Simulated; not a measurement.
A series of calculations on CH₉B₃Si

## 1. Relaxation

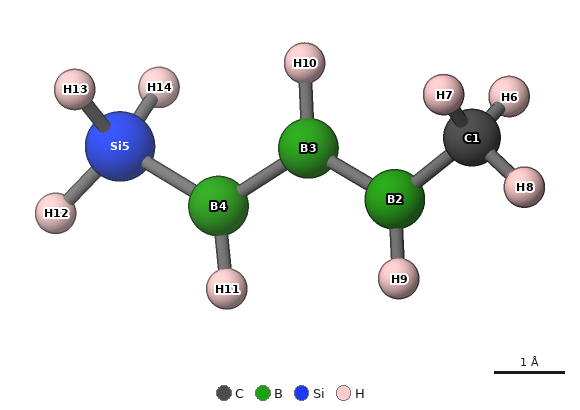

This is the input geometry for a relaxation of CH₉B₃Si. A ball-and-stick model, seen at a tilt.

The run was meant to prepare an end point of a later path (torsion) calculation, from a guessed geometry; whether the relaxed structure still is that end point isn't judged here.

These are results of an electronic-structure code, RKS B3LYP/6-31G, not measurements.

Input
```yaml
crystal:
  periodic: [false, false, false]
  atoms:
    - { symbol: C, position_ang: [-1.8426, 1.5561, 1.5677] }
    - { symbol: B, position_ang: [-1.3386, 0.9816, 0.2024] }
    - { symbol: B, position_ang: [-0.0214, 0.0167, 0.2028] }
    - { symbol: B, position_ang: [0.6665, -0.6181, -1.199] }
    - { symbol: Si, position_ang: [2.1688, -1.7678, -1.1855] }
    - { symbol: H, position_ang: [-2.1649, 0.7989, 2.2528] }
    - { symbol: H, position_ang: [-1.0863, 2.2425, 2.0262] }
    - { symbol: H, position_ang: [-2.7512, 2.2327, 1.3355] }
    - { symbol: H, position_ang: [-1.8782, 1.2339, -0.7759] }
    - { symbol: H, position_ang: [0.5599, -0.2152, 1.2618] }
    - { symbol: H, position_ang: [0.041, -0.401, -2.1993] }
    - { symbol: H, position_ang: [2.4958, -2.1938, -2.5189] }
    - { symbol: H, position_ang: [3.2543, -0.9748, -0.6411] }
    - { symbol: H, position_ang: [1.8838, -2.921, -0.3006] }
basis:
  gaussian: { orbitals: "6-31G" }
hamiltonian:
  xc: b3lyp
relax:
  f_tol: 0.015
  max_steps: 40
```

Run as
```bash
dft run input.yaml --threads 1 --pin off --max-ram 2048MiB --backend cpu --events-out ev --progress --plain --runs-dir out
```

### Where does the relaxation end?

The energy falls by 215.2 kJ/mol in 33 accepted moves (34 points after the start). The largest force component goes from 2.8 to 0.012 eV/Å. The line search rejected the trial step at point 23 of the run, counted from 0. The atom that moves furthest after the best rigid fit is H10 (2.36 Å). Largest moves by element: H 2.36 Å, B 1.28 Å, C 0.88 Å, Si 0.75 Å. Some distances before and after: B4–Si5 1.892 → 2.043 Å, Si5–H12 1.437 → 1.510 Å, B3–B4 1.686 → 1.618 Å, B2–H9 1.145 → 1.207 Å. Among the angles between lasting bonds that change: B3–B4–H11 114.4° → 123.7°, C1–B2–B3 118.5° → 127.1°, Si5–B4–H11 122.0° → 114.9°. Among other motions, groups turn about B2–B3 by about 95°, B3–B4 by about 90°, C1–B2 by about 65°.

The structure at the end:

```xyz
14

C    -1.8201    0.6832    1.4292
B    -1.0436    1.4012    0.2619
B     0.4999    1.0988   -0.2431
B     1.0159    0.0115   -1.3243
Si    1.5608   -1.8749   -0.7597
H    -1.2562   -0.0727    1.9844
H    -2.2020    1.4288    2.1430
H    -2.7179    0.2001    1.0088
H    -1.6316    2.2754   -0.3276
H     1.3493    1.7803    0.2864
H     1.1061    0.2325   -2.4992
H     0.6549   -2.8792   -1.4305
H     2.9661   -2.1709   -1.2205
H     1.5053   -2.1434    0.7201
```

After the run, drawn alike:

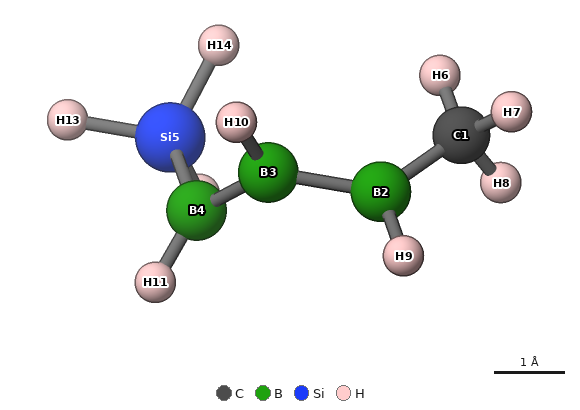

## 2. Relaxation

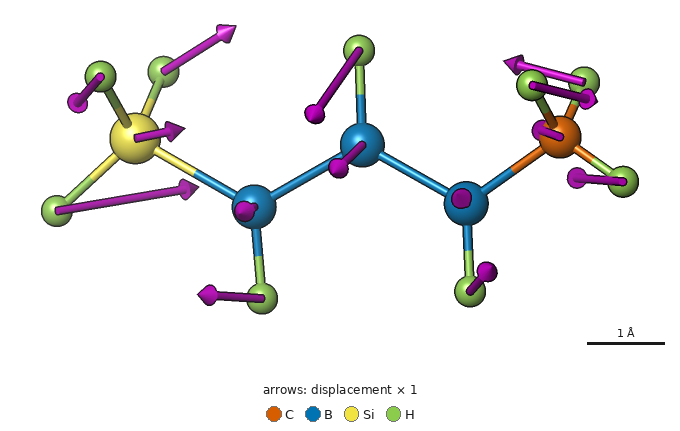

This is a relaxation of CH9B3Si. The starting structure is drawn; purple arrows show the displacements, at their true length. The two geometries are superimposed by the best rigid fit.

A ball-and-stick model, seen at a tilt.

The run was meant to prepare an end point of a later path (torsion) calculation, from a guessed geometry; whether the relaxed structure still is that end point isn't judged here.

Level of theory: RKS B3LYP/6-31G. Set-up: no spin polarisation; force threshold 0.015 eV/Å; at most 40 steps.

Q: Which element moves most?

A: Hydrogen: up to 2.38 Å, against 1.28 Å for boron.

Q: Describe the change and its energy.

A: Over 31 geometry steps the energy falls by 2.122 eV. Largest force component: 2.2 eV/Å at the start, 0.0062 eV/Å at the end. The largest move after the best rigid fit is that of an H atom, 2.38 Å. By element the largest moves are H 2.38 Å, B 1.28 Å, C 0.89 Å, Si 0.73 Å. Near-neighbour distances that change, for instance: B–Si 1.892 → 2.043 Å, H–Si 1.437 → 1.509 Å, B–B 1.686 → 1.618 Å, B–H 1.145 → 1.207 Å. Bond angles that change, for instance: B–B–H 114.4° → 123.8°, C–B–B 118.5° → 127.3°, Si–B–H 122.0° → 114.9°. Among other motions, groups turn about B–B by about 95°, B–B by about 90°, B–Si by about 60°.

## 3. Path

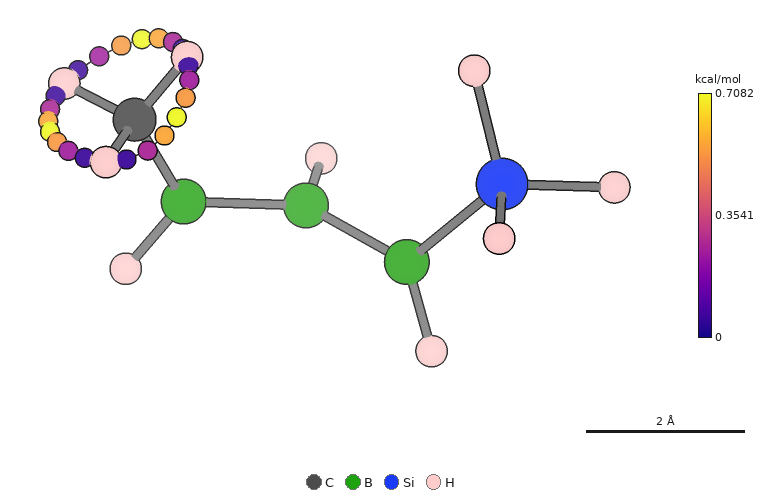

A nudged-elastic-band calculation for CH₉B₃Si. Images are numbered from 0 (start) to 8 (end). The start is drawn whole; smaller spheres mark the moving atoms (H) in the later images, joined by lines and coloured by the energy of the image relative to the start. The picture is a ball-and-stick view, seen from a free direction.

Level of theory: RKS B3LYP/6-31G. Settings: 7 movable images; climbing image; force threshold 0.03 eV/Å; iteration limit 39; starting path through a guess of the saddle point.

What moves, how far, and at what cost in energy?

The motion is a rotation about the B–C bond by about 120°. No bond forms or breaks between the ends. Bond angles that change up to the highest image, for instance: B–C–H 108.6° → 114.3°, B–C–H 115.9° → 110.6°. The barrier is about 0.71 kcal/mol in both directions, with image 4 at the top; the ends have the same energy. The band converged in 26 iterations. The largest component of the band force went from 67 to 0.027 eV/Å. The climbing image converged on the top of the path. Its vibrational analysis gives one imaginary mode (125i cm⁻¹), as a transition state must have.

Wall-clock times: B3LYP/6-31G relaxation (2 runs, 14 atoms), 1.8 to 1.9 min each; B3LYP/6-31G vibrational analysis, 3.4 min; B3LYP/6-31G path search (14 atoms), 9.6 min. They ran on one thread of Intel Xeon Platinum 8488C (Sapphire Rapids). The times give a sense of scale, and aren't a controlled comparison. The hosts were shared, so the times are rough. The program was a development build.
